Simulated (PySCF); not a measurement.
AlBr: excited-state calculation

The run: excited-state calculation of AlBr (Aluminum Monobromide), SMILES [Al][Br]. Method and program: TDDFT B3LYP/def2-SVPD, vertical, gas phase, core orbitals frozen in the response (PySCF 2.14.0).

The geometry comes from this level: PBE0-D3(BJ)/def2-SVP.

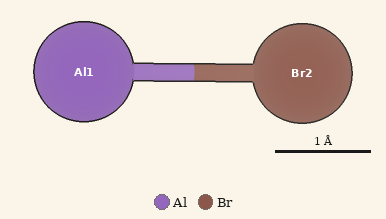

Fig. 1: The structure (ball-and-stick view, seen on its broad side; atoms are numbered from 1 in the order of the input). Sticks mark near contacts. Bond lengths as drawn: Al–Br 2.32 Å.

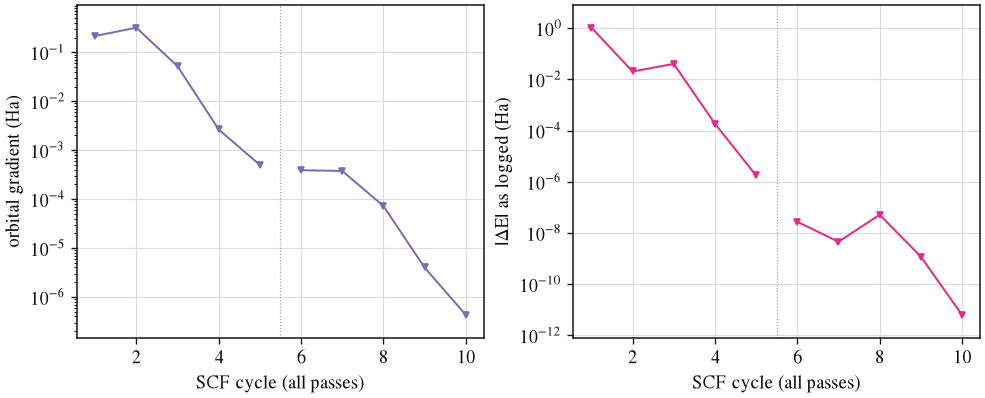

Fig. 2: Convergence of the self-consistent field: orbital gradient and size of the energy change against the SCF cycle. The dotted line marks the change from a coarse to the final integration grid. The first 5 cycles use a coarse grid, the final grid takes over at cycle 6, and the field converges after 10 cycles in all.

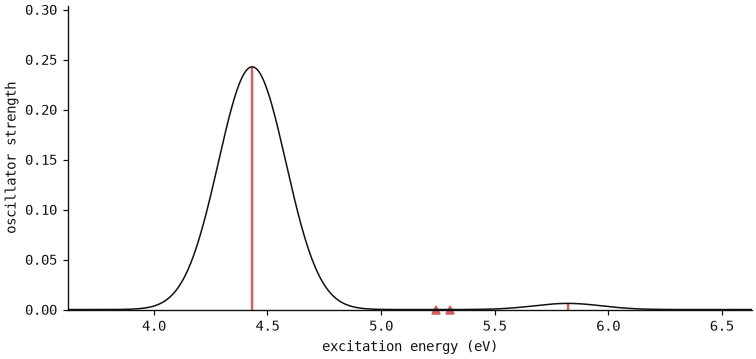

Fig. 3: Computed excitations as sticks (degenerate states added up, dark ones marked on the axis), with a Gaussian envelope of 0.35 eV full width at half maximum, scaled to the tallest. Of the 6 states the lowest lies at 4.43 eV (f = 0.121); the strongest line is at 4.43 eV, or 280 nm (f = 0.243, summed over 2 states that lie within 0.004 eV).

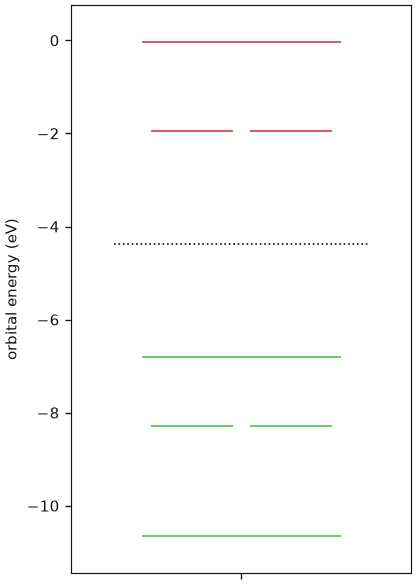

Fig. 4: Orbital energies near the frontier; the dotted line parts filled from empty levels, and levels within 0.02 eV of each other stand side by side. Highest filled −6.80 eV, lowest empty −1.95 eV, 4.85 eV apart.

The input that produced these results follows, with the program's output.

**The input**
```
{"job": {"kind": "uv", "xc": "B3LYP", "basis": "def2-SVPD", "dynamic": true, "nstates": 6, "ntriplets": 0}, "charge": 0, "multiplicity": 1}
Al     1.165304    -0.085543     0.032635
Br    -1.144215     0.057552    -0.041853
```

The first line tells a small driver script what to run in PySCF; the rest is the geometry in Å.

Command:
```bash
OMP_NUM_THREADS=1 python <driver script> task.json out
```

**Log**
```
coarse grid: 13688 points
cycle   1  E = -2816.2797923842  dE = -1.055e+00  |g| = 2.158e-01  |ddm| = 1.256e+00
cycle   2  E = -2816.2593254999  dE =  2.047e-02  |g| = 3.191e-01  |ddm| = 9.167e-01
cycle   3  E = -2816.2999849810  dE = -4.066e-02  |g| = 5.190e-02  |ddm| = 5.005e-01
cycle   4  E = -2816.3001715266  dE = -1.865e-04  |g| = 2.646e-03  |ddm| = 2.910e-02
cycle   5  E = -2816.3001732922  dE = -1.766e-06  |g| = 4.986e-04  |ddm| = 6.503e-03
final grid: 24968 points
cycle   6  E = -2816.3001566716  dE = -2.740e-08  |g| = 3.894e-04  |ddm| = 1.084e-03
cycle   7  E = -2816.3001566671  dE =  4.544e-09  |g| = 3.762e-04  |ddm| = 8.421e-04
cycle   8  E = -2816.3001567186  dE = -5.154e-08  |g| = 7.254e-05  |ddm| = 5.193e-04
cycle   9  E = -2816.3001567198  dE = -1.199e-09  |g| = 3.996e-06  |ddm| = 9.041e-05
cycle  10  E = -2816.3001567198  dE = -6.366e-12  |g| = 4.316e-07  |ddm| = 9.900e-06
converged SCF energy = -2816.3001567198

Static polarisability (au): isotropic 62.219, principal 54.249 54.249 78.161

Singlet excitations
state   eV       nm        f      main configurations
  1   4.4324    279.7   0.12138   H->L 0.95
  2   4.4324    279.7   0.12138   H->L+1 0.95
  3   5.2413    236.6   0.00000   H-1->L 0.43, H-2->L+1 0.43
  4   5.3039    233.8   0.00000   H-2->L+1 0.50, H-1->L 0.50
  5   5.3039    233.8   0.00000   H-1->L+1 0.50, H-2->L 0.50
  6   5.8223    212.9   0.00616   H-2->L 0.30, H-1->L+1 0.30, H->L+2 0.28
```

**Summary**

| quantity | value |
| --- | --- |
| outcome | converged |
| total energy | −2816.300157 hartree |
| HOMO | −6.80 eV |
| LUMO | −1.95 eV |
| dipole moment | 1.77 D |
| mean polarisability | 62.22 a.u. |
| lowest excitation | 4.43 eV |
| hardware | 1 CPU thread, shared host |
| wall time | 3 s |
| peak memory | 0.31 GiB |

**Notes**

Spin–orbit coupling is left out, which matters for the heavy atoms.

Hardware used: one thread of Intel Xeon at 2.5 GHz. The machine was shared with other jobs.
